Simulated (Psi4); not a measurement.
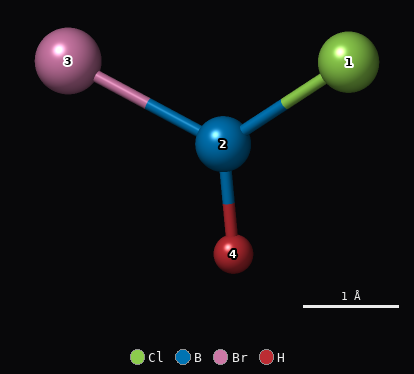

*The structure as given in the input (ball-and-stick view, seen at a tilt; atoms are numbered from 1 in the order of the input).*

Bond lengths as drawn: B–Br 1.90 Å, B–Cl 1.73 Å and B–H 1.19 Å.

## BHBrCl: property calculation

BHBrCl, SMILES ClBBr, computed with PBE/6-31G*, RKS (Psi4 1.11).

The geometry comes from this level: PBE0-D4/def2-TZVP.

## Input file (bbrclh.py)
```python
import psi4

psi4.set_memory('1600 MB')
psi4.set_num_threads(1)
psi4.set_output_file('bbrclh.out', False)

geom = psi4.geometry("""
Cl    -1.581100    -0.566000     0.167500
B     -0.009700     0.106300    -0.098000
Br     1.529300    -0.664800     0.696100
H      0.116900     1.064300    -0.785900
symmetry c1
""")

options = {'basis': '6-31G*', 'puream': True, 'scf_type': 'pk', 'dft_radial_points': 99, 'dft_spherical_points': 590, 'd_convergence': 0.0001, 'e_convergence': 0.0001}
psi4.set_options(options)

E, wfn = psi4.energy("PBE", return_wfn=True)
psi4.oeprop(wfn, "DIPOLE", "QUADRUPOLE", "MULLIKEN_CHARGES", "LOWDIN_CHARGES", title="PBE")
print('E =', round(E, 9))
```

Launched with:
```bash
python bbrclh.py
```

## Log
```
Psi4 1.11 release

   => Loading Basis Set <=

    Name: 6-31G*
    Role: ORBITAL
    Keyword: BASIS

         ---------------------------------------------------------
                                   SCF
                              RKS Reference
                        1 Threads,   1525 MiB Core
         ---------------------------------------------------------

  ==> Geometry <==

    Molecular point group: c1
    Full point group: C1

    Geometry (in Angstrom), charge = 0, multiplicity = 1:

       Center              X                  Y                   Z               Mass
    ------------   -----------------  -----------------  -----------------  -----------------
         CL          -2.100634078339    -0.009908169807    -0.300485337548    34.968852682000
         B           -0.529234078339     0.662391830193    -0.565985337548    11.009305360000
         BR           1.009765921661    -0.108708169807     0.228114662452    78.918337600000
         H           -0.402634078339     1.620391830193    -1.253885337548     1.007825032230

  Running in c1 symmetry.

  Rotational constants: A =      1.44064  B =      0.06822  C =      0.06514 [cm^-1]
  Rotational constants: A =  43189.37945  B =   2045.18657  C =   1952.71772 [MHz]
  Nuclear repulsion =  187.288101137380011

  Charge       = 0
  Multiplicity = 1
  Electrons    = 58
  Nalpha       = 29
  Nbeta        = 29

  ==> Algorithm <==

  SCF Algorithm Type is PK.
  DIIS enabled.
  MOM disabled.
  Fractional occupation disabled.
  Guess Type is SAD.
  Energy threshold   = 1.00e-04
  Density threshold  = 1.00e-04
  Integral threshold = 1.00e-12

  ==> Primary Basis <==

  Basis Set: 6-31G*
    Blend: 6-31G*
    Number of shells: 28
    Number of basis functions: 66
    Number of Cartesian functions: 71
    Spherical Harmonics?: true
    Max angular momentum: 2

  ==> DFT Potential <==

   => LibXC <=

    Version 7.1.2

   => Composite Functional: PBE <=

    PBE GGA Exchange-Correlation Functional

    Deriv               =              1
    GGA                 =           TRUE
    Meta                =          FALSE

    Exchange Hybrid     =          FALSE
    MP2 Hybrid          =          FALSE

   => Exchange Functionals <=

    1.0000     XC_GGA_X_PBE

   => Correlation Functionals <=

    1.0000     XC_GGA_C_PBE

   => LibXC Density Thresholds  <==

    XC_GGA_C_PBE:  1.00E-12
    XC_GGA_X_PBE:  1.00E-15

   => Molecular Quadrature <=

    Radial Scheme          =       TREUTLER
    Pruning Scheme         =           NONE
    Nuclear Scheme         =       TREUTLER

    Blocking Scheme        =         OCTREE
    BS radius alpha        =              1
    Pruning alpha          =              1
    Radial Points          =             99
    Spherical Points       =            590
    Total Points           =         216012
    Total Blocks           =           1637
    Max Points             =            256
    Max Functions          =             65
    Weights Tolerance      =       1.00E-15

  ==> Integral Setup <==

  Using in-core PK algorithm.
   Calculation information:
      Number of atoms:                   4
      Number of AO shells:              28
      Number of primitives:             89
      Number of atomic orbitals:        71
      Number of basis functions:        66

      Integral cutoff                 1.00e-12
      Number of threads:                 1

  Performing in-core PK
  Using 4890732 doubles for integral storage.
  We computed 72267 shell quartets total.
  Whereas there are 82621 unique shell quartets.

  ==> DiskJK: Disk-Based J/K Matrices <==

    J tasked:                  Yes
    K tasked:                   No
    wK tasked:                  No
    Memory [MiB]:              842
    Schwarz Cutoff:          1E-12

  Cached 100.0% of DFT collocation blocks in 0.295 [GiB].

  Minimum eigenvalue in the overlap matrix is 1.1373059413E-02.
  Reciprocal condition number of the overlap matrix is 2.8327955394E-03.
    Using symmetric orthogonalization.

  ==> Pre-Iterations <==

  SCF Guess: Superposition of Atomic Densities via on-the-fly atomic UHF (no occupation information).

   -------------------------
    Irrep   Nso     Nmo
   -------------------------
     A         66      66
   -------------------------
    Total      66      66
   -------------------------

  ==> Iterations <==

                        Total Energy        Delta E     RMS |[F,P]|

   @RKS iter SAD: -3057.44599176022939   -3.05745e+03   0.00000e+00
   @RKS iter   1: -3058.58044110221590   -1.13445e+00   2.32997e-02 ADIIS/DIIS
   @RKS iter   2: -3058.52393573709196    5.65054e-02   2.39072e-02 ADIIS/DIIS
   @RKS iter   3: -3058.90980830308217   -3.85873e-01   1.95860e-03 ADIIS/DIIS
   @RKS iter   4: -3058.92047564185214   -1.06673e-02   9.50778e-04 ADIIS/DIIS
   @RKS iter   5: -3058.92330610275030   -2.83046e-03   2.03874e-04 ADIIS/DIIS
   @RKS iter   6: -3058.92340107310793   -9.49704e-05   7.83097e-05 DIIS
  Energy and wave function converged.

  ==> Post-Iterations <==

   Electrons on quadrature grid:
      Ntotal   =   58.0000000785 ; deviation = 7.849e-08

    Orbital Energies [Eh]
    ---------------------

    Doubly Occupied:

       1A   -480.975883     2A   -100.680712     3A    -61.831629
       4A    -55.748188     5A    -55.746404     6A    -55.745261
       7A     -9.197342     8A     -8.438206     9A     -7.019372
      10A     -7.014253    11A     -7.011043    12A     -6.600786
      13A     -6.312625    14A     -6.306182    15A     -6.302623
      16A     -2.495637    17A     -2.494192    18A     -2.491639
      19A     -2.486722    20A     -2.486466    21A     -0.791822
      22A     -0.732986    23A     -0.472946    24A     -0.386512
      25A     -0.377339    26A     -0.339253    27A     -0.287989
      28A     -0.284058    29A     -0.267671

    Virtual:

      30A     -0.098738    31A      0.013661    32A      0.069627
      33A      0.133705    34A      0.197531    35A      0.273844
      36A      0.278905    37A      0.287539    38A      0.308413
      39A      0.351044    40A      0.380936    41A      0.384981
      42A      0.424871    43A      0.434123    44A      0.510178
      45A      0.519253    46A      0.531989    47A      0.553478
      48A      0.661473    49A      0.718593    50A      0.726216
      51A      0.776509    52A      0.783410    53A      0.813295
      54A      0.860784    55A      0.954398    56A      1.018671
      57A      1.253395    58A      1.372186    59A      1.585414
      60A      1.678526    61A      1.750746    62A      4.571591
      63A      4.574932    64A      4.633590    65A      4.686097
      66A      4.813238

    Final Occupation by Irrep:
              A
    DOCC [    29 ]
    NA   [    29 ]
    NB   [    29 ]

  @RKS Final Energy: -3058.92340107310793

   => Energetics <=

    Nuclear Repulsion Energy =            187.2881011373800106
    One-Electron Energy =               -4623.2802687990661070
    Two-Electron Energy =                1500.4525086727428516
    DFT Exchange-Correlation Energy =    -123.3837420841648509
    Empirical Dispersion Energy =           0.0000000000000000
    VV10 Nonlocal Energy =                  0.0000000000000000
    Total Energy =                      -3058.9234010731079252

Computation Completed

Properties will be evaluated at   0.000000,   0.000000,   0.000000 [a0]

Properties computed using the SCF density matrix

 Multipole Moments:

 ------------------------------------------------------------------------------------
     Multipole            Electronic (a.u.)      Nuclear  (a.u.)        Total (a.u.)
 ------------------------------------------------------------------------------------

 L = 1.  Multiply by 2.5417464519 to convert [e a0] to [Debye]
 Dipole X            :          6.4680082           -6.4586616            0.0093466
 Dipole Y            :         -1.6898562            1.8124857            0.1226296
 Dipole Z            :          2.1938296           -2.2828828           -0.0890532
 Magnitude           :                                                    0.1518415

 ------------------------------------------------------------------------------------

	total time  =          4 seconds =       0.07 minutes

Properties will be evaluated at   0.000000,   0.000000,   0.000000 [a0]

Properties computed using the PBE density matrix

 Multipole Moments:

 ------------------------------------------------------------------------------------
     Multipole            Electronic (a.u.)      Nuclear  (a.u.)        Total (a.u.)
 ------------------------------------------------------------------------------------

 L = 1.  Multiply by 2.5417464519 to convert [e a0] to [Debye]
 Dipole X            :          6.4680082           -6.4586616            0.0093466
 Dipole Y            :         -1.6898562            1.8124857            0.1226296
 Dipole Z            :          2.1938296           -2.2828828           -0.0890532
 Magnitude           :                                                    0.1518415

 L = 2.  Multiply by 1.3450342976 to convert [e a0^2] to [Debye ang]
 Quadrupole XX       :       -428.4952611          400.9048444          -27.5904167
 Quadrupole XY       :         20.7044082          -21.0455040           -0.3410958
 Quadrupole XZ       :        -74.1067529           74.2606525            0.1538996
 Quadrupole YY       :        -45.8102172           18.6936838          -27.1165334
 Quadrupole YZ       :         16.9602140          -16.8683530            0.0918610
 Quadrupole ZZ       :        -50.2889940           23.3195903          -26.9694037
 Traceless XX        :       -253.6304370          253.2654716           -0.3649654
 Traceless YY        :        129.0546069         -128.9456891            0.1089178
 Traceless ZZ        :        124.5758301         -124.3197825            0.2560476

 ------------------------------------------------------------------------------------
  Mulliken Charges: (a.u.)
   Center  Symbol    Alpha    Beta     Spin     Total
       1    CL     8.51581  8.51581  0.00000 -0.03163
       2     B     2.49755  2.49755  0.00000  0.00489
       3    BR    17.52276 17.52276  0.00000 -0.04552
       4     H     0.46387  0.46387  0.00000  0.07225

   Total alpha = 29.00000, Total beta = 29.00000, Total charge =  0.00000

  Lowdin Charges: (a.u.)
   Center  Symbol    Alpha    Beta     Spin     Total
       1    CL     8.43475  8.43475  0.00000  0.13051
       2     B     2.64491  2.64491  0.00000 -0.28982
       3    BR    17.45394 17.45394  0.00000  0.09213
       4     H     0.46641  0.46641  0.00000  0.06718

  Total alpha = 29.00000, Total beta = 29.00000, Total charge =  0.00000
```

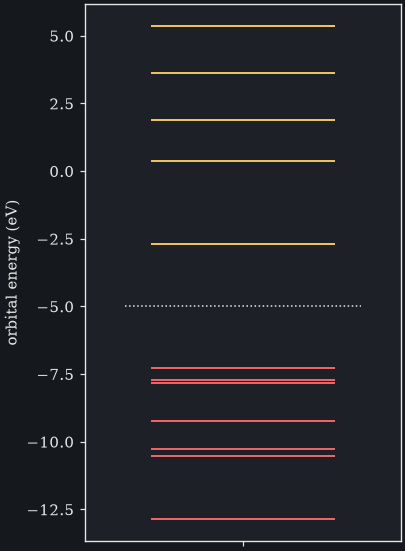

*Orbital energies near the frontier; the dotted line parts filled from empty levels, and levels within 0.02 eV of each other stand side by side.*

Highest filled −7.28 eV, lowest empty −2.69 eV, 4.59 eV apart.

## Summary

| quantity | value |
| --- | --- |
| outcome | converged |
| total energy | −3058.923401 hartree |
| basis functions | 66 |
| HOMO | −7.28 eV |
| LUMO | −2.69 eV |
| dipole moment | 0.39 D |
| hardware | 1 thread of Intel Xeon (Sapphire Rapids), 16 GiB of memory available, shared host |
| wall time | 4.8 s |
| peak memory | 0.57 GiB |
